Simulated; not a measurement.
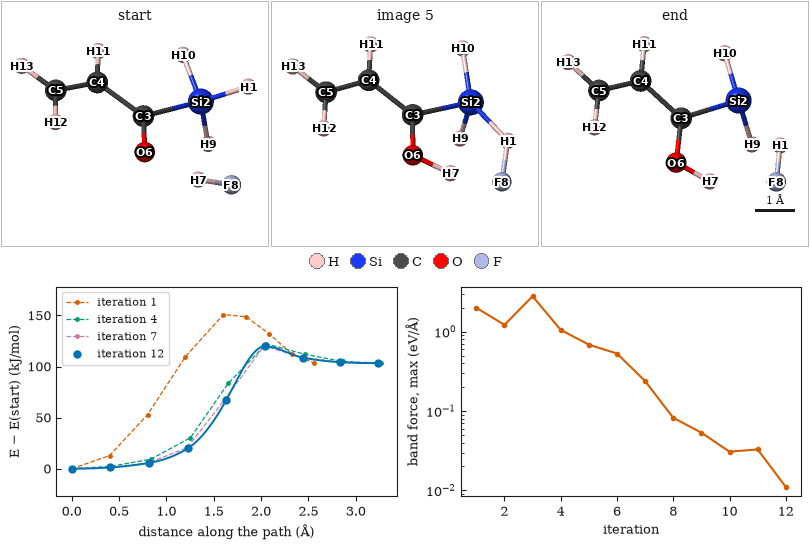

A search for the minimum-energy path of C3H7FOSi by the nudged elastic band. Images are numbered from 0 (start) to 8 (end). The plot follows the band through its iterations. Style: ball-and-stick. Shown from a free direction.

These are results of an electronic-structure code, RKS PBE/6-31G*, not measurements. Run with 7 movable images; climbing image; force threshold 0.03 eV/Å; iteration limit 60; starting path through a guess of the saddle point.

Did the band converge, and can the barrier be trusted?

Answer. The result is final at these settings. The band converged in 12 iterations. The largest component of the band force went from 2 to 0.011 eV/Å. The climbing image converged on the top of the path. Its vibrational analysis gives one imaginary mode (963i cm⁻¹), as a transition state must have. The first iteration put the highest image at 150.9 kJ/mol. The energy climbs by 119.9 kJ/mol to image 5 and then falls by 16.6 kJ/mol, so the end point sits at +103.3 kJ/mol.

Wall time of the runs: PBE/6-31G* vibrational analysis, 56 s; PBE/6-31G* path search (13 atoms), 1.7 min. They ran on 2 threads of Intel Xeon 6975P-C (Granite Rapids). The times give a sense of scale, and aren't a controlled comparison. The hosts were shared, so the times are rough. The program was a development build.
